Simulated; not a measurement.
# SiAs5: what a guessed cell relaxes into, part 2 of 3

Where does this trial cell of SiAs5 go when cell and atoms are let free?

DFT PBE, scalar-relativistic, plane waves, PAW.

## (3) Rough relaxation on the coarse mesh

The input, input.yaml:

```yaml
crystal:
  lattice:
    - [5.86062137, 0.0, 0.0]
    - [-2.93031069, 5.07544699, 0.0]
    - [0.0, 0.0, 5.07313334]
  atoms:
    - { symbol: Si, position: [0.0, 0.0, 0.5] }
    - { symbol: As, position: [0.33333333, 0.66666667, 0.5] }
    - { symbol: As, position: [0.11854271, 0.88145729, 0.0] }
    - { symbol: As, position: [0.11854271, 0.23708542, 0.0] }
    - { symbol: As, position: [0.76291458, 0.88145729, 0.0] }
    - { symbol: As, position: [0.66666667, 0.33333333, 0.5] }
basis:
  ecutwfc: 420
kpoints:
  mp_grid: { grid: [3, 3, 4] }
hamiltonian:
  xc: pbe
scf:
  occupations: { method: gaussian, width: 0.1 }
  lower_state_search: "off"
output:
  forces: true
  stress: true
  eigenvalues: true
relax:
  adjacent_minimum: "off"
  f_tol: 0.04
  max_steps: 70
  cell: { stress_tol: 0.4 }
```

Started as:

```bash
> dft run input.yaml --threads 1 --pin off --max-ram 2560MiB --backend cpu --events-out ev --progress --plain --runs-dir out
```

What it wrote:

```text
Warning: RAYON_NUM_THREADS=1 ignored (pool sized by the plan → 1); use --threads N
Engine: dft, aarch64-unknown-linux-gnu
Pseudopotentials: kind: paw
Pseudopotential: Si, paw, valence charge 4, recommended cutoff 420 eV (normal), Si.paw
Pseudopotential: As, paw, valence charge 15, recommended cutoff 420 eV (normal), As.paw
Functional definition: PBE
  parameter kappa = 0.804
  parameter beta = 0.06672455060314922
  exchange = pbe_x(kappa = kappa, mu = beta*pi^2/3)
  correlation = pbe_c(beta = beta)
Crystal: 6 atoms, lattice volume = 150.902 Å³
Basis set: ecut = 420 eV, 2909 PW (Γ), exchange–correlation on 80×80×72 points (8 copies of the dense FFT grid, shifted against one another)
Bands: 48, of which v1, the nominal top of the filled ones, is band 40 counted from 1 (39 counted from 0)
Symmetry: 12 space group operations
Space group: P-6m2 (ITA 187), of the structure as read, at distance tolerance 5.3e-5 Å
k-points: 9 of 36 (time reversal used)
Non-local potential: Si, projectors of the file, l = 0: 2, l = 1: 2, l = 2: 2
Non-local potential: As, projectors of the file, l = 0: 2, l = 1: 2, l = 2: 3, l = 3: 1
PAW form: soft (Blöchl's): semilocal exchange-correlation on the pseudo side does not see the compensation charge
PAW one-centre angular grid: Si, 110 points (default); XC on 64 Gauss nodes
PAW one-centre angular grid: As, 590 points (default); XC on 64 Gauss nodes
Initial density: superposition of atomic densities (neutral atoms: chi_scale 0, normalization atom), corrected by the library's trained network
Initial wavefunctions: pseudopotential atomic-orbital guess
Functional: x = pbe(κ = 0.804, μ = 0.2195149727645171), c = pbe(β = 0.06672455060314922)
SCF iter   1: F=—  HF=-24908.795527 eV  |F-HF|=—  |Δ(HF+E_count)|=         —  Δρ=8.05e-3  dr2=2.08e-1  ethr=1.77e-3  ⟨swp⟩=6.8  Hψ=1635  notcnv=0  defer=1
preconditioner: auto → LDOS  [metal: Δε(μ)=0.013 eV  Ē_g=8.260 eV  σ=0.100 eV  W_gap=0.07  n_scr=26 (ndim 8)  ℏωp=16.3 eV  f_vac=0.029  D(μ)=4.68/eV (n_scr^D=26)  β→1.0]
SCF iter   2: F=—  HF=-24908.754479 eV  |F-HF|=—  |Δ(HF+E_count)|=   4.10e-2  Δρ=3.00e-3  dr2=3.38e-2  ethr=2.64e-4  ⟨swp⟩=2.0  Hψ=644  notcnv=0  defer=24
SCF iter   3: F=—  HF=-24908.752706 eV  |F-HF|=—  |Δ(HF+E_count)|=   1.77e-3  Δρ=1.13e-3  dr2=4.39e-3  ethr=4.27e-5  ⟨swp⟩=2.9  Hψ=722  notcnv=0  defer=24
SCF iter   4: F=—  HF=-24908.752045 eV  |F-HF|=—  |Δ(HF+E_count)|=   6.61e-4  Δρ=4.98e-4  dr2=5.43e-4  ethr=5.56e-6  ⟨swp⟩=2.0  Hψ=768  notcnv=0  defer=24
SCF iter   5: F=—  HF=-24908.751779 eV  |F-HF|=—  |Δ(HF+E_count)|=   2.67e-4  Δρ=1.74e-4  dr2=7.31e-5  ethr=6.87e-7  ⟨swp⟩=2.0  Hψ=751  notcnv=0  defer=24
SCF iter   6: F=—  HF=-24908.751815 eV  |F-HF|=—  |Δ(HF+E_count)|=   3.65e-5  Δρ=5.31e-5  dr2=9.72e-6  ethr=9.25e-8  ⟨swp⟩=2.0  Hψ=528  notcnv=0  defer=24
SCF iter   7: F=—  HF=-24908.751814 eV  |F-HF|=—  |Δ(HF+E_count)|=   9.85e-7  Δρ=1.89e-5  dr2=9.79e-7  ethr=1.23e-8  ⟨swp⟩=2.0  Hψ=723  notcnv=0  defer=24
SCF iter   8: F=-24908.751814 eV  HF=-24908.751814 eV  |F-HF|=2.44e-9  |Δ(HF+E_count)|=   3.44e-8  Δρ=3.93e-6  dr2=3.27e-8  ethr=1.27e-10  ⟨swp⟩=8.6  Hψ=2023  notcnv=0
SCF 1 converged in 8 iterations: F = -24908.751814 eV  dr2 = 3.27e-8
relax step   1: F+E_penalty+E_count = -24908.75181404 eV  Δ(F+E_penalty+E_count) = +0.000e0 eV  max|allowed force component| = 1.133e1 eV/Å  Δτ_max = 0.0000 Å  P = +9.259 GPa  Ω = 150.902 Å³  (8 SCF iters, dr2 threshold 1.00e-7 eV, accepted)
Crystal: 6 atoms, lattice volume = 144.929 Å³
Basis set: ecut = 420 eV, 2861 PW (Γ), exchange–correlation on 80×80×72 points (8 copies of the dense FFT grid, shifted against one another)
Initial density: handed on by an earlier stage of this run
Initial wavefunctions: those handed on with the density
iter 1 solved again at ethr=7.71e-4 eV; its pass at ethr=3.10e-3 eV (dr2=6.09e-1 eV) is discarded
SCF iter   1: F=—  HF=-24912.120308 eV  |F-HF|=—  |Δ(HF+E_count)|=         —  Δρ=1.40e-2  dr2=5.99e-1  ethr=7.71e-4  ⟨swp⟩=1.1  Hψ=1997  notcnv=0
preconditioner: auto → LDOS  [insulator: Δε(μ)=0.128 eV  Ē_g=7.847 eV  σ=0.100 eV  W_gap=0.54  n_scr=28 (ndim 8)  ℏωp=16.6 eV  f_vac=0.022  D(μ)=5.02/eV (n_scr^D=28)  ε∞_Penn≈5.5  β→1.0]
SCF iter   2: F=—  HF=-24912.042844 eV  |F-HF|=—  |Δ(HF+E_count)|=   7.75e-2  Δρ=4.64e-3  dr2=6.43e-2  ethr=7.58e-4  ⟨swp⟩=3.0  Hψ=700  notcnv=0
SCF iter   3: F=—  HF=-24912.026069 eV  |F-HF|=—  |Δ(HF+E_count)|=   1.68e-2  Δρ=2.35e-3  dr2=2.32e-2  ethr=8.14e-5  ⟨swp⟩=2.1  Hψ=875  notcnv=0  defer=17
SCF iter   4: F=—  HF=-24912.019440 eV  |F-HF|=—  |Δ(HF+E_count)|=   6.63e-3  Δρ=9.47e-4  dr2=4.31e-3  ethr=2.94e-5  ⟨swp⟩=2.0  Hψ=716  notcnv=0  defer=17
SCF iter   5: F=—  HF=-24912.018529 eV  |F-HF|=—  |Δ(HF+E_count)|=   9.11e-4  Δρ=2.42e-4  dr2=1.86e-4  ethr=5.45e-6  ⟨swp⟩=2.1  Hψ=555  notcnv=0  defer=17
SCF iter   6: F=—  HF=-24912.018540 eV  |F-HF|=—  |Δ(HF+E_count)|=   1.11e-5  Δρ=9.82e-5  dr2=4.43e-5  ethr=2.36e-7  ⟨swp⟩=2.3  Hψ=677  notcnv=0  defer=17
SCF iter   7: F=—  HF=-24912.018535 eV  |F-HF|=—  |Δ(HF+E_count)|=   5.37e-6  Δρ=2.28e-5  dr2=7.08e-7  ethr=5.61e-8  ⟨swp⟩=2.0  Hψ=587  notcnv=0  defer=17
SCF iter   8: F=-24912.018535 eV  HF=-24912.018535 eV  |F-HF|=4.66e-8  |Δ(HF+E_count)|=   4.28e-7  Δρ=5.89e-6  dr2=6.42e-8  ethr=7.59e-10  ⟨swp⟩=9.0  Hψ=1911  notcnv=0
SCF 2 converged in 8 iterations: F = -24912.018535 eV  dr2 = 6.42e-8
relax step   2: F+E_penalty+E_count = -24912.01853509 eV  Δ(F+E_penalty+E_count) = -3.267e0 eV  max|allowed force component| = 1.947e0 eV/Å  Δτ_max = 0.1994 Å  P = -2.732 GPa  Ω = 144.929 Å³  energy of the carried Pulay correction = +8.013e-4 eV  (8 SCF iters, dr2 threshold 6.00e-7 eV, accepted)
Crystal: 6 atoms, lattice volume = 131.471 Å³
Basis set: ecut = 420 eV, 2555 PW (Γ), exchange–correlation on 80×80×72 points (8 copies of the dense FFT grid, shifted against one another)
iter 1 solved again at ethr=3.37e-5 eV; its pass at ethr=3.10e-3 eV (dr2=2.66e-2 eV) is discarded
SCF iter   1: F=—  HF=-24912.789681 eV  |F-HF|=—  |Δ(HF+E_count)|=         —  Δρ=4.70e-3  dr2=2.66e-2  ethr=3.37e-5  ⟨swp⟩=1.7  Hψ=2351  notcnv=0
preconditioner: auto → LDOS  [insulator: Δε(μ)=0.185 eV  Ē_g=8.197 eV  σ=0.100 eV  W_gap=0.75  n_scr=28 (ndim 8)  ℏωp=17.4 eV  f_vac=0.012  D(μ)=3.58/eV (n_scr^D=20)  ε∞_Penn≈5.5  β→1.0]
SCF iter   2: F=—  HF=-24912.786107 eV  |F-HF|=—  |Δ(HF+E_count)|=   3.57e-3  Δρ=9.83e-4  dr2=3.49e-3  ethr=3.37e-5  ⟨swp⟩=2.0  Hψ=572  notcnv=0
SCF iter   3: F=—  HF=-24912.785685 eV  |F-HF|=—  |Δ(HF+E_count)|=   4.21e-4  Δρ=3.28e-4  dr2=2.58e-4  ethr=4.42e-6  ⟨swp⟩=2.0  Hψ=745  notcnv=0
SCF iter   4: F=—  HF=-24912.785647 eV  |F-HF|=—  |Δ(HF+E_count)|=   3.83e-5  Δρ=1.75e-4  dr2=1.25e-4  ethr=3.27e-7  ⟨swp⟩=2.0  Hψ=746  notcnv=0
SCF iter   5: F=—  HF=-24912.785628 eV  |F-HF|=—  |Δ(HF+E_count)|=   1.90e-5  Δρ=1.02e-4  dr2=4.69e-5  ethr=1.59e-7  ⟨swp⟩=1.8  Hψ=466  notcnv=0
SCF iter   6: F=—  HF=-24912.785621 eV  |F-HF|=—  |Δ(HF+E_count)|=   7.58e-6  Δρ=2.82e-5  dr2=3.44e-6  ethr=5.93e-8  ⟨swp⟩=2.8  Hψ=720  notcnv=0
SCF iter   7: F=-24912.785620 eV  HF=-24912.785620 eV  |F-HF|=1.98e-7  |Δ(HF+E_count)|=   5.90e-7  Δρ=7.25e-6  dr2=1.88e-7  ethr=7.59e-10  ⟨swp⟩=6.2  Hψ=1840  notcnv=0
SCF 3 converged in 7 iterations: F = -24912.785620 eV  dr2 = 1.88e-7
relax step   3: F+E_penalty+E_count = -24912.78561972 eV  Δ(F+E_penalty+E_count) = -7.671e-1 eV  max|allowed force component| = 1.348e0 eV/Å  Δτ_max = 0.0969 Å  P = -1.213 GPa  Ω = 131.471 Å³  energy of the carried Pulay correction = +2.731e-3 eV  (7 SCF iters, dr2 threshold 6.00e-7 eV, accepted)
[... 13 lines left out ...]
relax step   4: F+E_penalty+E_count = -24913.20691378 eV  Δ(F+E_penalty+E_count) = -4.213e-1 eV  max|allowed force component| = 1.245e0 eV/Å  Δτ_max = 0.1011 Å  P = +2.235 GPa  Ω = 121.674 Å³  energy of the carried Pulay correction = +4.256e-3 eV  (8 SCF iters, dr2 threshold 6.00e-7 eV, accepted)
[... 11 lines left out ...]
relax step   5: F+E_penalty+E_count = -24913.27899419 eV  Δ(F+E_penalty+E_count) = -7.208e-2 eV  max|allowed force component| = 7.265e-1 eV/Å  Δτ_max = 0.0413 Å  P = +2.466 GPa  Ω = 120.820 Å³  energy of the carried Pulay correction = +4.395e-3 eV  (6 SCF iters, dr2 threshold 6.00e-7 eV, accepted)
[... 12 lines left out ...]
relax step   6: F+E_penalty+E_count = -24913.35014288 eV  Δ(F+E_penalty+E_count) = -7.115e-2 eV  max|allowed force component| = 1.768e-1 eV/Å  Δτ_max = 0.0341 Å  P = +0.019 GPa  Ω = 123.714 Å³  energy of the carried Pulay correction = +3.930e-3 eV  (7 SCF iters, dr2 threshold 6.00e-7 eV, accepted)
[... 9 lines left out ...]
relax step   7: F+E_penalty+E_count = -24913.35406699 eV  Δ(F+E_penalty+E_count) = -3.924e-3 eV  max|allowed force component| = 1.383e-2 eV/Å  Δτ_max = 0.0170 Å  P = +0.050 GPa  Ω = 123.475 Å³  energy of the carried Pulay correction = +3.968e-3 eV  (5 SCF iters, dr2 threshold 6.00e-7 eV, accepted)
Basis set: ecut = 420 eV, 2435 PW (Γ), exchange–correlation on 72×72×72 points (8 copies of the dense FFT grid, shifted against one another)
Initial wavefunctions: pseudopotential atomic-orbital guess (no wavefunctions were taken with the density)
iter 1 solved again at ethr=1.83e-8 eV; its pass at ethr=3.10e-3 eV (dr2=1.44e-5 eV) is discarded
SCF iter   1: F=—  HF=-24913.351993 eV  |F-HF|=—  |Δ(HF+E_count)|=         —  Δρ=1.01e-4  dr2=2.12e-6  ethr=1.83e-8  ⟨swp⟩=3.2  Hψ=2568  notcnv=0
preconditioner: auto → Kerker (q_TF=auto, 2.533 Å⁻¹)  [metal: Δε(μ)=0.057 eV  Ē_g=8.454 eV  σ=0.100 eV  W_gap=0.31  n_scr=28 (ndim 8)  ℏωp=18.0 eV  f_vac=0.010  D(μ)=6.49/eV (n_scr^D=70)]
SCF iter   2: F=—  HF=-24913.352002 eV  |F-HF|=—  |Δ(HF+E_count)|=   8.93e-6  Δρ=6.19e-5  dr2=1.48e-6  ethr=2.69e-9  ⟨swp⟩=2.0  Hψ=793  notcnv=0
SCF iter   3: F=—  HF=-24913.352005 eV  |F-HF|=—  |Δ(HF+E_count)|=   3.19e-6  Δρ=2.56e-5  dr2=3.56e-7  ethr=1.87e-9  ⟨swp⟩=1.8  Hψ=500  notcnv=0
SCF iter   4: F=—  HF=-24913.352005 eV  |F-HF|=—  |Δ(HF+E_count)|=   3.22e-7  Δρ=3.84e-6  dr2=2.79e-8  ethr=4.51e-10  ⟨swp⟩=2.0  Hψ=567  notcnv=0
SCF iter   5: F=—  HF=-24913.352005 eV  |F-HF|=—  |Δ(HF+E_count)|=   6.72e-9  Δρ=1.18e-6  dr2=4.62e-9  ethr=3.53e-11  ⟨swp⟩=2.6  Hψ=816  notcnv=0
SCF iter   6: F=-24913.352005 eV  HF=-24913.352005 eV  |F-HF|=1.76e-9  |Δ(HF+E_count)|=   1.18e-9  Δρ=6.42e-7  dr2=1.59e-9  ethr=4.86e-12  ⟨swp⟩=4.0  Hψ=1375  notcnv=0
SCF 8 converged in 6 iterations: F = -24913.352005 eV  dr2 = 1.59e-9
relax step   8: F+E_penalty+E_count = -24913.35200548 eV  Δ(F+E_penalty+E_count) = +2.062e-3 eV  max|allowed force component| = 1.388e-2 eV/Å  Δτ_max = 0.0000 Å  P = +0.044 GPa  Ω = 123.475 Å³  stress off target by 9.25e-2 GPa  SCF on the basis re-selected at this cell (its energy is not comparable with the rows above)  (6 SCF iters)
basis re-selected at this cell: Δ(F+E_penalty+E_count) = +2.062e-3 eV, ΔP = -0.007 GPa vs the last step (what re-selecting the basis moved, of the pressure what is left beyond the Pulay correction that the steps carried, after the strain that the cell walked since its last selection, with what the two solves' SCF thresholds leave and, on support functions, any second-order correction that the steps lacked; it is no measure of the basis error at this ecutwfc). The dense FFT grid was sized anew with the basis: this SCF ran on 36×36×36 points, the steps before it on 40×40×36, so part of this shift can come from that change (see relax.cell in the input reference). This SCF's stress stands 9.25e-2 GPa from its target on what of the cell is left free (relax.cell.stress_tol is 4.00e-1 GPa) and its largest allowed force component is 1.39e-2 eV/Å (relax.f_tol is 4.00e-2 eV/Å): within both
SCF converged after 6 iterations
Free energy (F): -24913.352005 eV
Harris-Foulkes:  -24913.352005 eV  (|F-HF|=1.76e-9)
Internal energy: -24913.319551 eV  (E = F + TS)
E sigma→0 (E₀):  -24913.335778 eV
Entropy (-TS):   -0.032455 eV (-5.409 meV/atom)
Fermi energy:    10.194677 eV
--- Per-component energies (eV) ---
  E_band       = -1161.599809
  E_kinetic    = 546.589429
  E_local      = -8849.592507  (includes V_loc(G=0)·N_el)
  E_nonlocal   = -3328.862390
  E_hartree    = 4872.449296
  E_xc         = -450.124663
  E_vxc        = -441.022297  (∫ρ·V_xc dr)
  E_paw        = -9682.723404  (= ΣΔE_a)
  E_vpaw       = 1166.390830  (= ΣTr[D̂ρ^β])
  E_aug_tail   = 0.000048  (compensation charges beyond the density's cutoff)
  E_ewald      = -8021.055359
  E_smearing   = -0.032455  (= −TS)
  E_closure    = 0.000000  (closes the sum)
  Σ components = -24913.352005   (vs F -24913.352005, Δ=0.00e0)
--- Forces (eV/Å), atoms counted from 1 ---
  atom   1  Si     0.00000000     0.00000000     0.00000000
  atom   2  As     0.00000000    -0.00000000     0.00000000
  atom   3  As    -0.01201646     0.00693771     0.00000000
  atom   4  As     0.00000000    -0.01387541     0.00000000
  atom   5  As     0.01201646     0.00693771     0.00000000
  atom   6  As    -0.00000000     0.00000000     0.00000000
  max |Σ_I F_I| component: 5.96e-17 eV/Å
--- Stress (GPa, compression-positive) ---
        0.019661      -0.000000       0.000000
       -0.000000       0.019661       0.000000
        0.000000       0.000000       0.092482
  P = ⅓ Tr σ = 0.0439 GPa (0.439 kbar)
--- Band table (eV; the first three rows and the last of 9) ---
  k-point 0: bands = ["-25.9270", "-25.9237", "-25.9237", "-25.9228", "-25.9228", "-25.9081", "-25.8746", "-25.8746", "-25.8317", "-25.7839", "-25.7839", "-25.7707", "-25.7600", "-25.7600", "-25.7484", "-25.7484", "-25.7351", "-25.7306", "-25.7306", "-25.7061", "-25.5483", "-25.5483", "-25.5407", "-25.5407", "-25.5393", "-4.5285", "-1.2420", "1.3346", "1.5605", "1.5605", "2.9253", "3.8687", "5.7121", "5.7121", "5.7566", "7.9168", "7.9168", "8.6085", "8.6085", "9.7400", "10.0602", "10.0602", "10.5077", "13.8815", "14.9412", "15.2382", "15.2382", "16.0654"]
  k-point 1: bands = ["-25.9277", "-25.9237", "-25.9237", "-25.9228", "-25.9228", "-25.9082", "-25.8747", "-25.8747", "-25.8307", "-25.7842", "-25.7842", "-25.7709", "-25.7600", "-25.7600", "-25.7484", "-25.7484", "-25.7351", "-25.7304", "-25.7304", "-25.7061", "-25.5483", "-25.5483", "-25.5407", "-25.5407", "-25.5393", "-4.3351", "-1.8025", "1.4499", "1.6322", "1.6322", "2.7515", "4.6179", "5.7820", "5.9434", "5.9434", "7.0767", "7.0767", "7.9848", "7.9848", "9.9156", "10.9314", "11.5817", "11.5817", "12.5900", "15.0229", "15.9953", "15.9953", "16.3924"]
  k-point 2: bands = ["-25.9284", "-25.9237", "-25.9237", "-25.9227", "-25.9227", "-25.9083", "-25.8747", "-25.8747", "-25.8297", "-25.7844", "-25.7844", "-25.7711", "-25.7600", "-25.7600", "-25.7483", "-25.7483", "-25.7351", "-25.7301", "-25.7301", "-25.7061", "-25.5483", "-25.5483", "-25.5408", "-25.5408", "-25.5393", "-4.0617", "-2.3772", "1.5764", "1.7097", "1.7097", "2.8217", "4.1591", "6.4035", "6.4035", "6.4465", "6.4465", "7.3364", "7.3364", "8.3032", "8.3936", "10.2291", "12.6872", "13.0545", "13.0545", "16.3221", "16.3221", "16.3812", "16.4121"]
  k-point 8: bands = ["-25.9279", "-25.9238", "-25.9237", "-25.9231", "-25.9228", "-25.8500", "-25.8482", "-25.8475", "-25.8042", "-25.8030", "-25.7790", "-25.7785", "-25.7746", "-25.7728", "-25.7583", "-25.7493", "-25.7486", "-25.7456", "-25.7455", "-25.7418", "-25.5482", "-25.5478", "-25.5408", "-25.5408", "-25.5393", "-2.4072", "-2.3639", "-0.9958", "-0.3286", "0.7891", "1.6514", "7.2657", "7.2659", "7.3405", "7.7313", "8.0355", "8.4848", "9.5964", "9.9587", "9.9820", "11.0401", "11.1738", "12.5012", "13.0141", "13.0276", "13.3662", "13.3866", "14.1652"]
--- Relaxed structure (7 steps of the walk, 7 accepted, 1 SCFs on fresh bases) ---
  F+E_penalty+E_count = -24913.35200548 eV   max|allowed force component| = 1.388e-2 eV/Å   (the final SCF, on the basis selected at the relaxed cell)
  cell:  # Å, volume = 123.4746 Å³
    - [5.161625068993345, 2.5424487525958942e-9, 0.0]
    - [-2.5808125366984975, 4.4700984332876175, 0.0]
    - [0.0, 0.0, 5.351480631178759]
  atoms:
    - { symbol: Si, position: [-3.387933383198694e-19, -2.8482277522340382e-18, 0.5] }
    - { symbol: As, position: [0.3333333333333333, 0.6666666666666666, 0.5] }
    - { symbol: As, position: [0.16679825801915468, 0.8332017419808455, 0.0] }
    - { symbol: As, position: [0.16679825801915465, 0.33359651603830937, 0.0] }
    - { symbol: As, position: [0.6664034839616907, 0.8332017419808453, 0.0] }
    - { symbol: As, position: [0.6666666666666666, 0.3333333333333333, 0.5] }
```

Run time: 46 s. Hardware: 1 thread of Arm Neoverse V2, shared host; peak memory 0.37 GiB.

Relaxation path:

| step | E - E(step 1) (eV/cell) | largest force component (eV/Å) | pressure (GPa) | volume (Å³) |
| --- | --- | --- | --- | --- |
| 1 | 0.0000 | 11.3335 | 9.26 | 150.90 |
| 2 | -3.2667 | 1.9472 | -2.73 | 144.93 |
| 3 | -4.0338 | 1.3485 | -1.21 | 131.47 |
| 4 | -4.4551 | 1.2454 | 2.24 | 121.67 |
| 5 | -4.5272 | 0.7265 | 2.47 | 120.82 |
| 6 | -4.5983 | 0.1768 | 0.02 | 123.71 |
| 7 | -4.6023 | 0.0138 | 0.05 | 123.47 |
| 8 | -4.6002 | 0.0139 | 0.04 | 123.47 |

Step 1 is the start. Step 8 repeats the geometry before it on a plane-wave basis chosen anew for that cell, so its energy need not be comparable with the rows above.

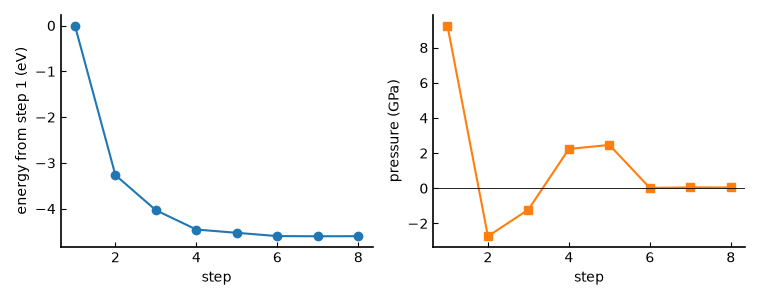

Energy and pressure along the relaxation.

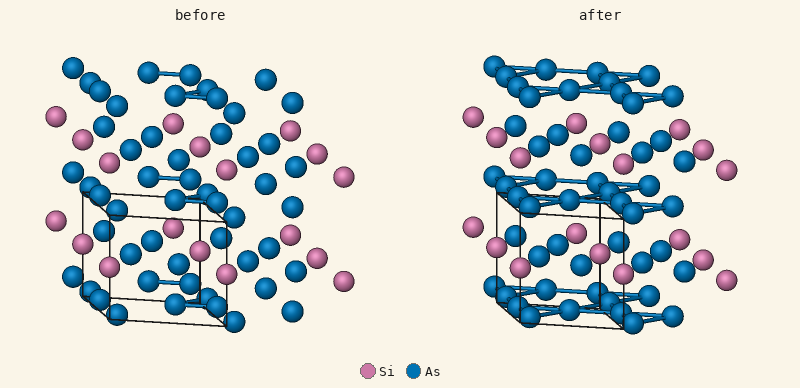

Before and after, at one scale.

|  | before | after | change |
| --- | --- | --- | --- |
| a (Å) | 5.861 | 5.162 | -11.9 % |
| b (Å) | 5.861 | 5.162 | -11.9 % |
| c (Å) | 5.073 | 5.351 | +5.5 % |
| volume (Å³/atom) | 25.15 | 20.58 | -18.2 % |
| shortest distance (Å) | 2.084 | 2.579 | +23.7 % |
| space group (0.01 Å) | P-6m2 | P-6m2 | same |

The run keeps the 12 symmetry operations of the start, so it could not have lowered the symmetry.

## (4) Another rough relaxation

The end of the coarse run is made exact in the group found at a tolerance of 0.06 Å and reduced to its primitive cell.

The input, input.yaml:

```yaml
crystal:
  lattice:
    - [5.161625069, 0.0, 0.0]
    - [-2.5808125345, 4.4700984346, 0.0]
    - [0.0, 0.0, 5.3514806312]
  atoms:
    - { symbol: Si, position: [0.0, 0.0, 0.5] }
    - { symbol: As, position: [0.3333333333, 0.6666666667, 0.5] }
    - { symbol: As, position: [0.166798258, 0.833201742, 0.0] }
    - { symbol: As, position: [0.166798258, 0.333596516, 0.0] }
    - { symbol: As, position: [0.666403484, 0.833201742, 0.0] }
    - { symbol: As, position: [0.6666666667, 0.3333333333, 0.5] }
basis:
  ecutwfc: 420
kpoints:
  mp_grid: { grid: [6, 6, 4] }
hamiltonian:
  xc: pbe
scf:
  occupations: { method: gaussian, width: 0.1 }
  lower_state_search: "off"
output:
  forces: true
  stress: true
  eigenvalues: true
relax:
  adjacent_minimum: "off"
  f_tol: 0.04
  max_steps: 70
  cell: { stress_tol: 0.4 }
```

Started as:

```bash
> dft run input.yaml --threads 1 --pin off --max-ram 2560MiB --backend cpu --events-out ev --progress --plain --runs-dir out
```

What it wrote, cut to the lines that bear on the results:

```text
[...]
relax step   7: F+E_penalty+E_count = -24912.64310016 eV  Δ(F+E_penalty+E_count) = -2.978e-4 eV  max|allowed force component| = 6.345e-3 eV/Å  Δτ_max = 0.0000 Å  P = -0.001 GPa  Ω = 122.104 Å³  stress off target by 7.54e-3 GPa  SCF on the basis re-selected at this cell (its energy is not [...]
SCF converged after 4 iterations
Free energy (F): -24912.643100 eV
[...]
E sigma→0 (E₀):  -24912.635436 eV
[...]
    - [0.0, 0.0, 4.894931742682923]
  atoms:
    - { symbol: Si, position: [2.22043124047947e-19, 3.880727687239142e-19, 0.5] }
    - { symbol: As, position: [0.33333333333333326, 0.6666666666666666, 0.5] }
    - { symbol: As, position: [0.16308270352631205, 0.8369172964736878, 0.0] }
    - { symbol: As, position: [0.16308270352631205, 0.3261654070526241, 0.0] }
    - { symbol: As, position: [0.6738345929473759, 0.8369172964736878, 0.0] }
    - { symbol: As, position: [0.6666666666666667, 0.33333333333333326, 0.5] }
```

Wall time 72 s (1 thread of Arm Neoverse V2, shared host); peak memory 0.39 GiB.

(Part 2 of 3 ends here.)
